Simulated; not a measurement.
# Lattice dynamics of (GaAs)3(MgSe)1 [001] superlattice, started as zinc blende, part 2 of 2

Wanted: phonon frequencies of (GaAs)3(MgSe)1 [001] superlattice, started as zinc blende and what follows from them.

DFT PBEsol, scalar-relativistic, plane waves, PAW.

So far. Step 4 (Relaxing to small forces for the phonons): The largest force component left is 0.76 meV/Å and the pressure is -0.001 GPa, within the tolerances set. The cell now holds 23.76 Å³/atom. The relaxed cell has a, b, c = 4.017, 4.079, 11.601 Å (conventional setting).

The structure was built from a prototype and need not be the compound's stable phase.

**5. Modes at Γ (continued)**

Patterns of degenerate modes are one choice out of their space. The modes at Γ (shares of kinetic energy by element, %):

```csv
mode,frequency (cm⁻¹),symmetry,As %,Ga %,Mg %,Se %
1,0.0,acoustic,42,39,5,15
2,0.0,acoustic,42,39,5,15
3,0.0,acoustic,42,39,5,15
4,50.4,B1,28,30,11,31
5,55.2,B2,32,46,4,18
6,59.9,B2,64,20,16,0
7,65.2,B1,30,31,13,26
8,68.1,B2,27,59,0,14
9,72.6,B1,45,55,0,0
10,110.2,A1,39,41,0,20
11,133.2,A1,42,26,7,24
12,183.0,B2,1,47,0,53
13,198.7,A1,66,7,0,27
14,222.7,B1,1,1,71,27
15,224.0,B2,58,42,0,0
16,235.0,B2,53,46,0,1
17,238.2,A1,17,77,3,2
18,252.7,B1,50,50,1,0
19,256.4,A1,44,50,4,2
20,262.7,not assigned,36,57,1,7
21,262.7,not assigned,54,46,0,0
22,272.9,B1,50,49,1,0
23,305.9,A1,14,3,81,2
24,327.6,B2,24,0,75,0
```

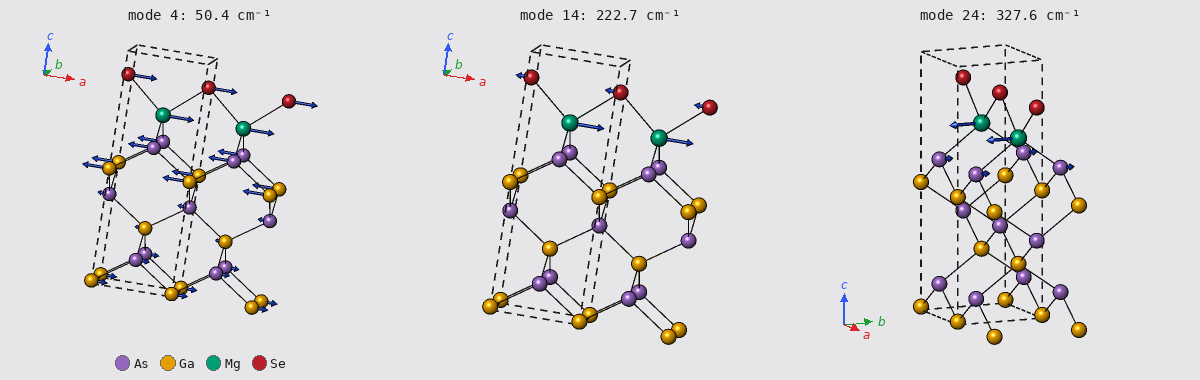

Displacement patterns of modes 4, 14 and 24 at Γ; arrows are exaggerated. 2×1×1 cells are drawn. Some periodic images of atoms are drawn too.

Before it was imposed, the acoustic sum rule was missed by 3.2e-5 eV/Å². Small misses are needed for a sound result but don't prove that mesh and cutoff are converged. The lowest optical mode is real, 50.4 cm⁻¹.

**6. Isotope substitution, element Ga, natural mass 69.723 amu**

An isotope changes the mass and not the force constants, so no new electronic calculation is needed; the shifts show which modes move this element.

The same force constants with the mass of Ga changed from 69.723 to 70.925 u (phonopy, no LO-TO term). Both lists are sorted by frequency; levels can cross, so a row need not hold one and the same mode. Modes under 3 cm⁻¹ are left out. Isotope shifts, by row:

```csv
q,rank,natural mass (cm⁻¹),changed mass (cm⁻¹)
0 0 0,4,50.4,50.27
0 0 0,5,55.16,54.94
0 0 0,6,59.94,59.84
0 0 0,7,65.15,64.97
0 0 0,8,68.09,67.74
0 0 0,9,72.64,72.3
0 0 0,10,110.2,109.8
0 0 0,11,133.2,132.9
0 0 0,12,183,182.2
0 0 0,13,198.7,198.6
0 0 0,14,222.7,222.7
0 0 0,15,224,223.2
0 0 0,16,235,234.1
0 0 0,17,238.2,236.6
0 0 0,18,252.7,251.6
0 0 0,19,256.4,255.3
0 0 0,20,262.7,261.4
0 0 0,21,262.7,261.7
0 0 0,22,272.9,271.7
0 0 0,23,305.9,305.9
0 0 0,24,327.6,327.6
```

A mode of this element alone would shift by -0.85 %. The highest zone-centre frequency without the field goes from 327.6 to 327.6 cm⁻¹ (+0.0 %). The product of the frequency ratios over all optical modes at Γ is 0.935; the product rule, (m/m′)^(3k/2) (M′/M)^(3/2) with k = 3 such atoms and M the mass of the cell, gives 0.935.

**7. Another isotope, element Mg, natural mass 24.305 amu**

The same for Mg, from 24.30 to 25.98 u.

The same force constants with the mass of Mg changed from 24.305 to 25.983 u (phonopy, no LO-TO term). Both lists are sorted by frequency; levels can cross, so a row need not hold one and the same mode. Modes under 3 cm⁻¹ are left out. Isotope shifts, by row:

```csv
q,rank,natural mass (cm⁻¹),changed mass (cm⁻¹)
0 0 0,4,50.4,50.21
0 0 0,5,55.16,55.07
0 0 0,6,59.94,59.63
0 0 0,7,65.15,64.87
0 0 0,8,68.09,68.08
0 0 0,9,72.64,72.64
0 0 0,10,110.2,110.2
0 0 0,11,133.2,132.8
0 0 0,12,183,183
0 0 0,13,198.7,198.7
0 0 0,14,222.7,217.6
0 0 0,15,224,224
0 0 0,16,235,235
0 0 0,17,238.2,237.9
0 0 0,18,252.7,252.7
0 0 0,19,256.4,256.1
0 0 0,20,262.7,262.6
0 0 0,21,262.7,262.7
0 0 0,22,272.9,272.8
0 0 0,23,305.9,297.9
0 0 0,24,327.6,319.5
```

A mode of this element alone would shift by -3.28 %. The highest zone-centre frequency without the field goes from 327.6 to 319.5 cm⁻¹ (-2.5 %). The product of the frequency ratios over all optical modes at Γ is 0.909; the product rule, (m/m′)^(3k/2) (M′/M)^(3/2) with k = 1 such atoms and M the mass of the cell, gives 0.909.

**8. Another isotope, element Se, natural mass 78.971 amu**

The same for Se, from 78.97 to 81.92 u.

The same force constants with the mass of Se changed from 78.971 to 81.917 u (phonopy, no LO-TO term). Both lists are sorted by frequency; levels can cross, so a row need not hold one and the same mode. Modes under 3 cm⁻¹ are left out. Isotope shifts, by row:

```csv
q,rank,natural mass (cm⁻¹),changed mass (cm⁻¹)
0 0 0,4,50.4,50.11
0 0 0,5,55.16,54.98
0 0 0,6,59.94,59.94
0 0 0,7,65.15,64.84
0 0 0,8,68.09,67.92
0 0 0,9,72.64,72.63
0 0 0,10,110.2,109.8
0 0 0,11,133.2,132.6
0 0 0,12,183,181.2
0 0 0,13,198.7,197.7
0 0 0,14,222.7,221.6
0 0 0,15,224,224
0 0 0,16,235,235
0 0 0,17,238.2,238.1
0 0 0,18,252.7,252.7
0 0 0,19,256.4,256.3
0 0 0,20,262.7,262.4
0 0 0,21,262.7,262.7
0 0 0,22,272.9,272.8
0 0 0,23,305.9,305.8
0 0 0,24,327.6,327.6
```

A mode of this element alone would shift by -1.81 %. The highest zone-centre frequency without the field goes from 327.6 to 327.6 cm⁻¹ (-0.0 %). The product of the frequency ratios over all optical modes at Γ is 0.954; the product rule, (m/m′)^(3k/2) (M′/M)^(3/2) with k = 1 such atoms and M the mass of the cell, gives 0.954.

**9. Results**

| Quantity | Value |
| --- | --- |
| space group after relaxation (within 0.01 Å) | Pmm2 |
| volume per atom | 23.8 Å³ |
| electronic character | no gap on this mesh |
| highest optical mode at the zone centre (no LO-TO term) | 328 cm⁻¹ |
| lowest optical zone-centre mode | 50.4 cm⁻¹ |
| imaginary modes at Γ (the only wavevector solved) | none |

**Reading.** The structure is stable against zone-centre distortions, since no mode there is imaginary; other wavevectors were not solved, so zone-boundary instabilities are untested. The optical modes at Γ span 50 to 328 cm⁻¹. No dispersion was computed. The highest mode in this list at Γ, 327.6 cm⁻¹, is mostly motion of Mg (75 % of the kinetic energy). With no gap, or one that is small against the smearing, the frequencies hang on the k mesh and the smearing, most of all near Kohn anomalies. A semilocal functional can close a gap that the real compound would have, so the metallic treatment may be an artefact of the level. The starting cell was built on a prototype and not taken from a measurement, so the phase need not exist. These are harmonic frequencies at zero temperature: anharmonic shifts, linewidths and thermal expansion are left out.

Run time: 5.9 min on 8 threads of Intel Xeon 6975P-C (Granite Rapids), shared host (DFPT phonons, PBEsol, MgGa3As3Se, 8 atoms, k-mesh 12×12×4, cutoff 420 eV).

[Logs are printed without paths, hosts, clocks, repeated set-up lines and the standing remarks that a program may print on its own settings, such as how far it seeks lower states.]

[Hosts, paths, dates, database ids (printed as entryN), source tags and the programs' standing remarks are cut or masked in the printed files.]
